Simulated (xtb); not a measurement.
# CH5AlGeO (SMILES O=[CH][GeH2][AlH2]) at GFN2-xTB

Aim: the vertical ionisation energy of CH5AlGeO at GFN2-xTB, from 2 runs. 

Program for the calculation: xtb 6.7.1.

20 further runs of the same task are left out: 1 that didn't finish, 19 set aside as unsound or not needed.

## (1) The molecule

CH5AlGeO has 9 atoms, charge 0, and is taken as a singlet. As SMILES, `O=[CH][GeH2][AlH2]`. The coordinates come from a PBE0-D4/def2-TZVP relaxation. This is one conformer, not always the lowest.

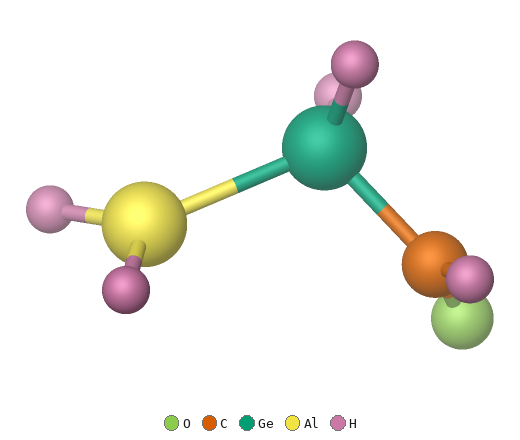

Viewed from a chosen angle; oxygen green, carbon orange, germanium teal, aluminium yellow, hydrogen pink.

## (2) Energy and gradient at GFN2-xTB

start.xyz

```xyz
9

O     -0.55990000     0.93370000    -2.38370000
C      0.28810000     0.36690000    -1.75350000
Ge     0.54800000     0.62650000     0.22520000
Al    -0.84960000    -1.01020000     1.46130000
H      0.96240000    -0.36620000    -2.25710000
H      0.22930000     2.10010000     0.52880000
H      2.05200000     0.38550000     0.48620000
H     -0.70330000    -2.54940000     1.10740000
H     -1.87860000    -0.53310000     2.56820000
```

Started as:

```sh
xtb start.xyz --grad | tee out.txt
```

Output:

```text
* xtb version 6.7.1
   ID    Z sym.   atoms
    1    8 O      1
    2    6 C      2
    3   32 Ge     3
    4   13 Al     4
    5    1 H      5-9

           -------------------------------------------------
          |                Calculation Setup                |
           -------------------------------------------------

          program call               : xtb start.xyz --grad
          coordinate file            : start.xyz
          omp threads                :                     1

           -------------------------------------------------
          |                 G F N 2 - x T B                 |
           -------------------------------------------------

      * Hamiltonian:
        H0-scaling (s, p, d)           1.850000    2.230000    2.230000
        zeta-weighting                 0.500000
      * Dispersion:
        s8                             2.700000
        a1                             0.520000
        a2                             5.000000
        s9                             5.000000
      * Repulsion:
        kExp                           1.500000    1.000000
        rExp                           1.000000
      * Coulomb:
        alpha                          2.000000
        third order                    shell-resolved
        anisotropic                    true
        a3                             3.000000
        a5                             4.000000
        cn-shift                       1.200000
        cn-exp                         4.000000
        max-rad                        5.000000

          ...................................................
          :                      SETUP                      :
          :.................................................:
          :  # basis functions                  33          :
          :  # atomic orbitals                  31          :
          :  # shells                           15          :
          :  # electrons                        22          :
          :  max. iterations                   250          :
          :  Hamiltonian                  GFN2-xTB          :
          :  restarted?                      false          :
          :  GBSA solvation                  false          :
          :  PC potential                    false          :
          :  electronic temp.          300.0000000     K    :
          :  accuracy                    1.0000000          :
          :  -> integral cutoff          0.2500000E+02      :
          :  -> integral neglect         0.1000000E-07      :
          :  -> SCF convergence          0.1000000E-05 Eh   :
          :  -> wf. convergence          0.1000000E-03 e    :
          :  Broyden damping             0.4000000          :
          :  net charge                          0          :
          :  unpaired electrons                  0          :
          ...................................................

 iter      E             dE          RMSdq      gap      omega  full diag
   1    -11.5147141 -0.115147E+02  0.160E+01    2.58       0.0  T
   2    -11.4768113  0.379028E-01  0.157E+01    2.15       1.0  T
   3    -11.7453962 -0.268585E+00  0.861E+00    2.63       1.0  T
   4    -11.7310052  0.143910E-01  0.424E+00    2.60       1.0  T
   5    -11.7635274 -0.325222E-01  0.106E+00    2.38       1.0  T
   6    -11.7662142 -0.268675E-02  0.592E-01    2.56       1.0  T
   7    -11.7668363 -0.622176E-03  0.246E-01    2.51       1.0  T
   8    -11.7669090 -0.726896E-04  0.101E-01    2.52       1.0  T
   9    -11.7669157 -0.669640E-05  0.468E-02    2.52       1.0  T
  10    -11.7669201 -0.438304E-05  0.752E-03    2.52       4.4  T
  11    -11.7669203 -0.147030E-06  0.177E-03    2.52      18.8  T
  12    -11.7669203 -0.399627E-09  0.142E-03    2.52      23.6  T
  13    -11.7669203 -0.194702E-08  0.154E-04    2.52     217.0  T
  14    -11.7669203 -0.818723E-11  0.101E-04    2.52     331.4  T

   *** convergence criteria satisfied after 14 iterations ***

         #    Occupation            Energy/Eh            Energy/eV
      -------------------------------------------------------------
         1        2.0000           -0.7248797             -19.7250
       ...           ...                  ...                  ...
         5        2.0000           -0.5427621             -14.7693
         6        2.0000           -0.5173848             -14.0788
         7        2.0000           -0.5033813             -13.6977
         8        2.0000           -0.4533508             -12.3363
         9        2.0000           -0.4306217             -11.7178
        10        2.0000           -0.4068741             -11.0716
        11        2.0000           -0.3791985             -10.3185 (HOMO)
        12                         -0.2864869              -7.7957 (LUMO)
        13                         -0.2484378              -6.7603
        14                         -0.2400515              -6.5321
        15                         -0.2322411              -6.3196
        16                         -0.2017355              -5.4895
       ...                                ...                  ...
        31                          1.2624538              34.3531
      -------------------------------------------------------------
                  HL-Gap            0.0927117 Eh            2.5228 eV
             Fermi-level           -0.3328427 Eh           -9.0571 eV

 SCC (total)                   0 d,  0 h,  0 min,  0.005 sec
 SCC setup                      ...        0 min,  0.000 sec (  1.308%)
 Dispersion                     ...        0 min,  0.000 sec (  0.652%)
 classical contributions        ...        0 min,  0.000 sec (  0.228%)
 integral evaluation            ...        0 min,  0.001 sec ( 15.915%)
 iterations                     ...        0 min,  0.003 sec ( 53.143%)
 molecular gradient             ...        0 min,  0.001 sec ( 27.421%)
 printout                       ...        0 min,  0.000 sec (  1.164%)

         :::::::::::::::::::::::::::::::::::::::::::::::::::::
         ::                     SUMMARY                     ::
         :::::::::::::::::::::::::::::::::::::::::::::::::::::
         :: total energy             -11.685705766446 Eh    ::
         :: gradient norm              0.020320386374 Eh/a0 ::
         :: HOMO-LUMO gap              2.522813000251 eV    ::
         ::.................................................::
         :: SCC energy               -11.766913317089 Eh    ::
         :: -> isotropic ES            0.041193371539 Eh    ::
         :: -> anisotropic ES          0.004224225853 Eh    ::
         :: -> anisotropic XC         -0.005062260943 Eh    ::
         :: -> dispersion             -0.004821951659 Eh    ::
         :: repulsion energy           0.081207550643 Eh    ::
         :: add. restraining           0.000000000000 Eh    ::
         :: total charge               0.000000000000 e     ::
         :::::::::::::::::::::::::::::::::::::::::::::::::::::

           -------------------------------------------------
          |                Property Printout                |
           -------------------------------------------------

    * Orbital Energies and Occupations

         #    Occupation            Energy/Eh            Energy/eV
      -------------------------------------------------------------
         1        2.0000           -0.7248797             -19.7250
         2        2.0000           -0.6401651             -17.4198
         3        2.0000           -0.6033949             -16.4192
         4        2.0000           -0.5549926             -15.1021
         5        2.0000           -0.5427621             -14.7693
         6        2.0000           -0.5173848             -14.0788
         7        2.0000           -0.5033813             -13.6977
         8        2.0000           -0.4533508             -12.3363
         9        2.0000           -0.4306217             -11.7178
        10        2.0000           -0.4068741             -11.0716
        11        2.0000           -0.3791985             -10.3185 (HOMO)
        12                         -0.2864869              -7.7957 (LUMO)
        13                         -0.2484378              -6.7603
        14                         -0.2400515              -6.5321
        15                         -0.2322411              -6.3196
        16                         -0.2017355              -5.4895
        17                         -0.1941576              -5.2833
        18                         -0.1654287              -4.5015
        19                         -0.0738417              -2.0093
        20                         -0.0530040              -1.4423
        21                         -0.0210287              -0.5722
        22                          0.1002603               2.7282
       ...                                ...                  ...
        31                          1.2624538              34.3531
      -------------------------------------------------------------
                  HL-Gap            0.0927117 Eh            2.5228 eV
             Fermi-level           -0.3328427 Eh           -9.0571 eV

     #   Z          covCN         q      C6AA      α(0)
     1   8 O        0.859    -0.304    19.857     5.975
     2   6 C        2.654     0.155    24.635     8.120
     3  32 Ge       3.618     0.028   171.877    23.563
     4  13 Al       2.626     0.413    93.013    19.700
     5   1 H        0.921     0.026     2.642     2.542
     6   1 H        0.928     0.016     2.795     2.614
     7   1 H        0.925    -0.014     3.310     2.845
     8   1 H        0.871    -0.160     8.263     4.501
     9   1 H        0.872    -0.160     8.245     4.496

 Mol. C6AA /au·bohr⁶  :       1816.814537
 Mol. C8AA /au·bohr⁸  :      91283.243144
 Mol. α(0) /au        :         74.356870

Wiberg/Mayer (AO) data.
largest (>0.10) Wiberg bond orders for each atom

 ---------------------------------------------------------------------------
     #   Z sym  total        # sym  WBO       # sym  WBO       # sym  WBO
 ---------------------------------------------------------------------------
     1   8 O    2.159 --     2 C    1.953     3 Ge   0.103
     2   6 C    3.858 --     1 O    1.953     5 H    0.926     3 Ge   0.813
     3  32 Ge   3.483 --     7 H    0.818     4 Al   0.818     2 C    0.813
                             6 H    0.811     1 O    0.103
     4  13 Al   2.926 --     9 H    0.883     8 H    0.883     3 Ge   0.818
                             6 H    0.106
     5   1 H    0.999 --     2 C    0.926
     6   1 H    1.000 --     3 Ge   0.811     4 Al   0.106
     7   1 H    1.000 --     3 Ge   0.818
     8   1 H    0.974 --     4 Al   0.883
     9   1 H    0.972 --     4 Al   0.883
 ---------------------------------------------------------------------------

Topologies differ in total number of bonds
Writing topology from bond orders to xtbtopo.mol

molecular dipole:
                 x           y           z       tot (Debye)
 q only:        0.554      -0.217       0.791
   full:        0.544      -0.397       0.624       2.333
molecular quadrupole (traceless):
                xx          xy          yy          xz          yz          zz
 q only:        2.513       0.428       0.511      -0.891       3.641      -3.024
  q+dip:        2.434      -0.374       1.081      -2.821       4.924      -3.515
   full:        3.461       0.245      -1.478       0.642       3.892      -1.983

           -------------------------------------------------
          | TOTAL ENERGY              -11.685705766446 Eh   |
          | GRADIENT NORM               0.020320386374 Eh/α |
          | HOMO-LUMO GAP               2.522813000251 eV   |
           -------------------------------------------------

------------------------------------------------------------------------
------------------------------------------------------------------------
 total:
 * wall-time:     0 d,  0 h,  0 min,  0.012 sec
 *  cpu-time:     0 d,  0 h,  0 min,  0.012 sec
 * ratio c/w:     0.997 speedup
 SCF:
 * wall-time:     0 d,  0 h,  0 min,  0.005 sec
 *  cpu-time:     0 d,  0 h,  0 min,  0.005 sec
 * ratio c/w:     0.998 speedup
```

Standard error:

```text
normal termination of xtb
```

Wall time 0.029 s (1 thread of Intel Xeon Platinum 8488C (Sapphire Rapids), shared host).

(Part 1 of 2 ends here.)
